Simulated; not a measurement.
# The perfect armchair MoS2 nanoribbon (N = 9, bare edges), part 2 of 4

What gap, if any, does the armchair MoS2 nanoribbon (N = 9, bare edges) have, and how does it change under strain?

DFT PBE, plane waves, PAW; relaxation of a wire's period (the session's first sound run).

So far: Starting point; Relaxation of atoms and period.

### 2. Relaxation of atoms and period (continued)

Relaxation path:

```csv
step,energy less that of the first step (eV),largest force component (eV/Å),pressure (GPa),volume (Å³)
1,0.0000,1.8967,-0.82,1099.20
2,-0.6446,0.7398,0.28,1089.11
3,-0.7070,0.2831,0.02,1093.01
4,-0.7248,0.1513,0.03,1092.12
5,-0.7279,0.0402,0.00,1093.34
6,-0.7284,0.0264,0.02,1093.00
7*,-0.7281,0.0263,0.02,1093.00
```

Relaxation steps marked * repeat the geometry before them on a plane-wave basis chosen anew for their cell, so energy and pressure can jump there.

The run keeps the 4 symmetry operations that it works with, so distortions that break them were not tested.

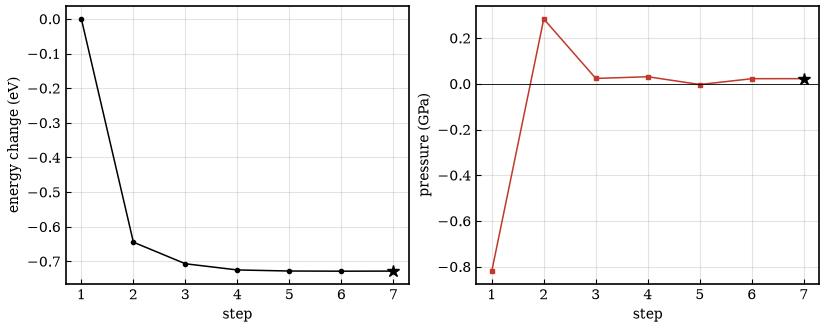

Energy and pressure along the relaxation. Stars mark steps on a basis chosen anew.

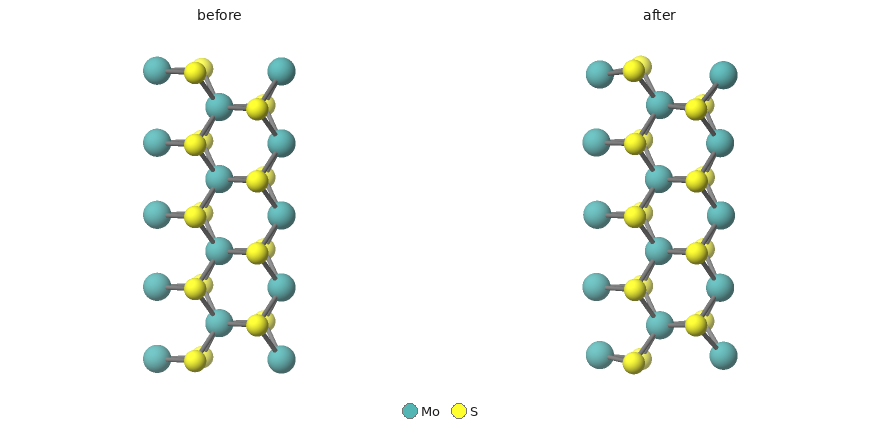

Before and after, at one scale.

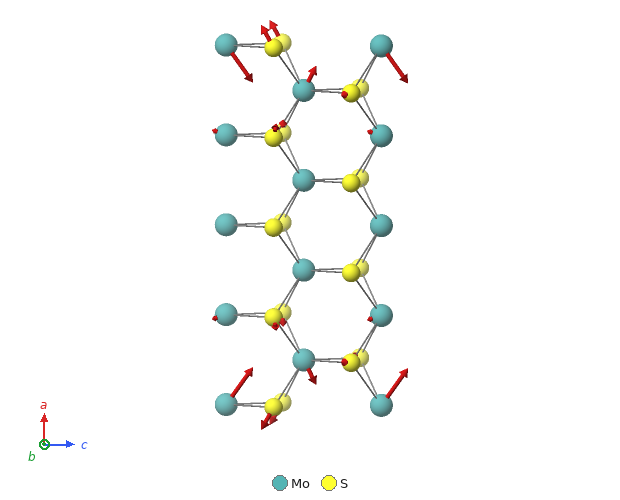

Displacements in the relaxation, exaggerated, measured against the changing cell; the longest in the cell stands for 0.21 Å. Some periodic images of atoms are drawn too.

```csv
cell as run,before,after,change
c (Å),5.508,5.477,-0.6 %
```

The atoms that moved most (Å, along periodic axes as changes of fractional coordinates times the final cell, across vacuum about the mean position):

```csv
atom,dx,dy,dz,length
Mo1,0.167,0.000,0.120,0.206
Mo5,-0.167,0.000,0.120,0.206
S15,0.091,0.005,-0.050,0.103
S14,0.091,-0.005,-0.050,0.103
S7,-0.091,0.005,-0.050,0.103
S6,-0.091,-0.005,-0.050,0.103
Mo19,0.092,0.000,0.046,0.103
Mo16,-0.092,0.000,0.046,0.103
```

The relaxed structure:

```cif
data_structure
_symmetry_space_group_name_H-M 'P 1'
_symmetry_Int_Tables_number 1
_cell_length_a 19.7200
_cell_length_b 10.1200
_cell_length_c 5.4769
_cell_angle_alpha 90.000
_cell_angle_beta 90.000
_cell_angle_gamma 90.000
_cell_volume 1093.00
loop_
_atom_site_label
_atom_site_type_symbol
_atom_site_fract_x
_atom_site_fract_y
_atom_site_fract_z
_atom_site_occupancy
Mo1 Mo 0.18597 0.50000 0.02189 1
Mo2 Mo 0.33821 0.50000 0.99434 1
Mo3 Mo 0.50000 0.50000 0.00114 1
Mo4 Mo 0.66179 0.50000 0.99434 1
Mo5 Mo 0.81403 0.50000 0.02189 1
S6 S 0.17289 0.65366 0.32425 1
S7 S 0.17289 0.34634 0.32425 1
S8 S 0.33663 0.65156 0.33438 1
S9 S 0.33663 0.34844 0.33438 1
S10 S 0.50000 0.65531 0.33394 1
S11 S 0.50000 0.34469 0.33394 1
S12 S 0.66337 0.65156 0.33438 1
S13 S 0.66337 0.34844 0.33438 1
S14 S 0.82711 0.65366 0.32425 1
S15 S 0.82711 0.34634 0.32425 1
Mo16 Mo 0.25344 0.50000 0.50839 1
Mo17 Mo 0.41941 0.50000 0.49956 1
Mo18 Mo 0.58059 0.50000 0.49956 1
Mo19 Mo 0.74656 0.50000 0.50839 1
S20 S 0.25834 0.65792 0.82868 1
S21 S 0.25834 0.34208 0.82868 1
S22 S 0.41946 0.65466 0.83335 1
S23 S 0.41946 0.34534 0.83335 1
S24 S 0.58054 0.65466 0.83335 1
S25 S 0.58054 0.34534 0.83335 1
S26 S 0.74166 0.65792 0.82868 1
S27 S 0.74166 0.34208 0.82868 1
```

Numbers from this step:

```yaml
energy_at_zero_smearing: -60857.4592 eV
cell_length_along_the_wire: 5.477 Å
```

The cell's length comes to 5.477 Å with no moment.

### 3. Bands of the perfect wire

This step: DFT PBE, plane waves, PAW; bands of a perfect wire.

At the relaxed period the bands are computed along the axis; those that cross an energy going forward count the channels that a perfect wire would open there.

File input.yaml:

```yaml
crystal:
  lattice:
    - [19.72, 0.0, 0.0]
    - [0.0, 10.12, 0.0]
    - [0.0, 0.0, 5.4768506027]
  atoms:
    - { symbol: Mo, position: [0.185967825, 0.5, 0.021887142] }
    - { symbol: Mo, position: [0.338209799, 0.5, 0.994335355] }
    - { symbol: Mo, position: [0.5, 0.5, 0.001139288] }
    - { symbol: Mo, position: [0.661790201, 0.5, 0.994335355] }
    - { symbol: Mo, position: [0.814032175, 0.5, 0.021887142] }
    - { symbol: S, position: [0.172892734, 0.653656591, 0.324247873] }
    - { symbol: S, position: [0.172892734, 0.346343409, 0.324247873] }
    - { symbol: S, position: [0.336626966, 0.651564004, 0.334375284] }
    - { symbol: S, position: [0.336626966, 0.348435996, 0.334375284] }
    - { symbol: S, position: [0.5, 0.655307627, 0.333937074] }
    - { symbol: S, position: [0.5, 0.344692373, 0.333937074] }
    - { symbol: S, position: [0.663373034, 0.651564004, 0.334375284] }
    - { symbol: S, position: [0.663373034, 0.348435996, 0.334375284] }
    - { symbol: S, position: [0.827107266, 0.653656591, 0.324247873] }
    - { symbol: S, position: [0.827107266, 0.346343409, 0.324247873] }
    - { symbol: Mo, position: [0.253439167, 0.5, 0.50839003] }
    - { symbol: Mo, position: [0.419407324, 0.5, 0.499564737] }
    - { symbol: Mo, position: [0.580592676, 0.5, 0.499564737] }
    - { symbol: Mo, position: [0.746560833, 0.5, 0.50839003] }
    - { symbol: S, position: [0.258342149, 0.657922582, 0.828684636] }
    - { symbol: S, position: [0.258342149, 0.342077418, 0.828684636] }
    - { symbol: S, position: [0.419459022, 0.65466453, 0.833350214] }
    - { symbol: S, position: [0.419459022, 0.34533547, 0.833350214] }
    - { symbol: S, position: [0.580540978, 0.65466453, 0.833350214] }
    - { symbol: S, position: [0.580540978, 0.34533547, 0.833350214] }
    - { symbol: S, position: [0.741657851, 0.657922582, 0.828684636] }
    - { symbol: S, position: [0.741657851, 0.342077418, 0.828684636] }
kpoints:
  mp_grid: { grid: [1, 1, 15] }
  band_path: { path: ["Γ", Z], npoints: 90 }
scf:
  occupations: { method: fermi_dirac, width: 0.05 }
hamiltonian:
  xc: pbe
output:
  dos: { e_range: [-5, 4] }
  write_potential: true
  write_density: true
  volumetric_format: npy
```

Launch:

```sh
$ dft run input.yaml --threads 4 --pin off --max-ram 16384MiB --backend cpu --events-out ev --progress --plain --runs-dir out
```

Numbers of over 12 decimals in the logs are rounded to 6 here.

Log:

```text
[...]
Crystal: 27 atoms, lattice volume = 1092.995 Å³
Basis set: ecut = 420 eV, 21267 PW (Γ)
Bands: 144, of which v1, the nominal top of the filled ones, is band 117 counted from 1 (116 counted from 0)
Symmetry: 4 space group operations
[...]
k-points: 8 of 15 (time reversal used)
[...]
SCF iter   1: F=—  HF=-60857.538982 eV  |F-HF|=—  |Δ(HF+E_count)|=         —  Δρ=8.33e-3  dr2=9.51e-1  ethr=1.77e-3  ⟨swp⟩=8.2  Hψ=5073  notcnv=0  defer=33
[...]
SCF iter  13: F=-60857.462253 eV  HF=-60857.462253 eV  |F-HF|=7.34e-8  |Δ(HF+E_count)|=   4.07e-8  Δρ=1.32e-6  dr2=8.51e-8  ethr=4.27e-11  ⟨swp⟩=8.8  Hψ=4208  notcnv=0
SCF 1 converged in 13 iterations: F = -60857.462253 eV  dr2 = 8.51e-8
[...]
NSCF: frozen V_eff on 91 k-points
WARN: The output density's exchange-correlation potential varies sharply where the density is thin. Do not read a vacuum level from v_tot or v_xc, or from such a field of the output density. On a cell that repeats whose density bears no net charge and no dipole along the vacuum's axis use v_es (v_loc + v_h of the components); under efield.dipole_correction with no amplitude use v_es + v_field, which holds any externa [...]
SCF converged after 13 iterations
Free energy (F): -60857.462253 eV
[...]
Internal energy: -60857.457299 eV  (E = F + TS)
E sigma→0 (E₀):  -60857.459776 eV
Entropy (-TS):   -0.004953 eV (-0.183 meV/atom)
Fermi energy:    1.833836 eV
[...]
--- Band table (eV; the first three rows and the last of 8) ---
  k-point 0: bands = [... 113 lower, 1.2597, 1.2655, 1.5091, 1.6139, 2.1034, 2.1567, 2.1648, 2.1652, ... 23 higher]
  k-point 1: bands = [... 113 lower, 1.2593, 1.2721, 1.5006, 1.5993, 2.1224, 2.1625, 2.1652, 2.1745, ... 23 higher]
  k-point 2: bands = [... 113 lower, 1.2628, 1.2893, 1.4767, 1.5582, 2.1567, 2.1660, 2.1807, 2.2291, ... 23 higher]
  k-point 7: bands = [... 113 lower, 1.3106, 1.3331, 1.4169, 1.4217, 2.1818, 2.2074, 2.6128, 2.6486, ... 23 higher]
```

The job ended after 4.1 min (4 threads of Intel Xeon Platinum 8259CL at 2.50GHz (Skylake/Cascade Lake), shared host; peak memory 8.3 GiB).

This step gave:

```yaml
energy_at_zero_smearing: -60857.4598 eV
band_gap: 0.4895 eV
```

Electronic bands along the path, in eV, zero at the Fermi level; v1 is the highest filled band, c1 the lowest empty one:

```csv
point,v4,v3,v2,v1,c1,c2,c3,c4
Γ,-0.57,-0.57,-0.32,-0.22,0.27,0.32,0.33,0.33
Z,-0.52,-0.50,-0.42,-0.41,0.35,0.38,0.79,0.83
```

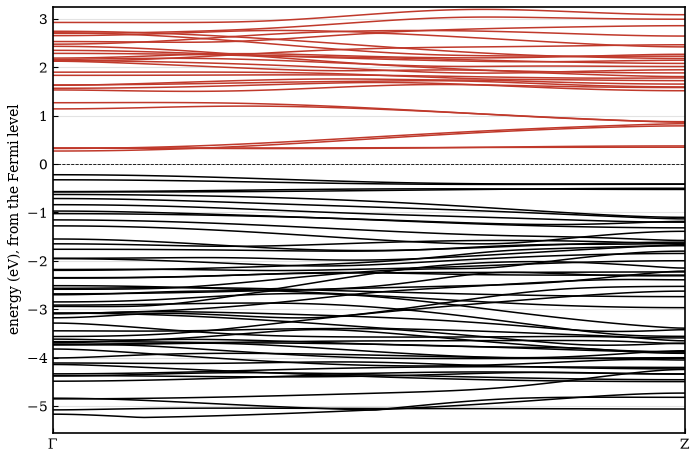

Electronic bands along the path; lines of filled and empty bands in two colours.

The gap is 0.490 eV, with spin left out.

On this path the gap is direct, 0.49 eV, with the valence top at Γ and the conduction bottom at Γ.

(Part 2 of 4 ends here.)

[Logs are printed without paths, hosts, clocks, repeated set-up lines and the standing remarks that a program may print on its own settings, such as how far it seeks lower states.]

[Hosts, paths, dates, database ids (printed as entryN), source tags and the programs' standing remarks are cut or masked in the printed files.]
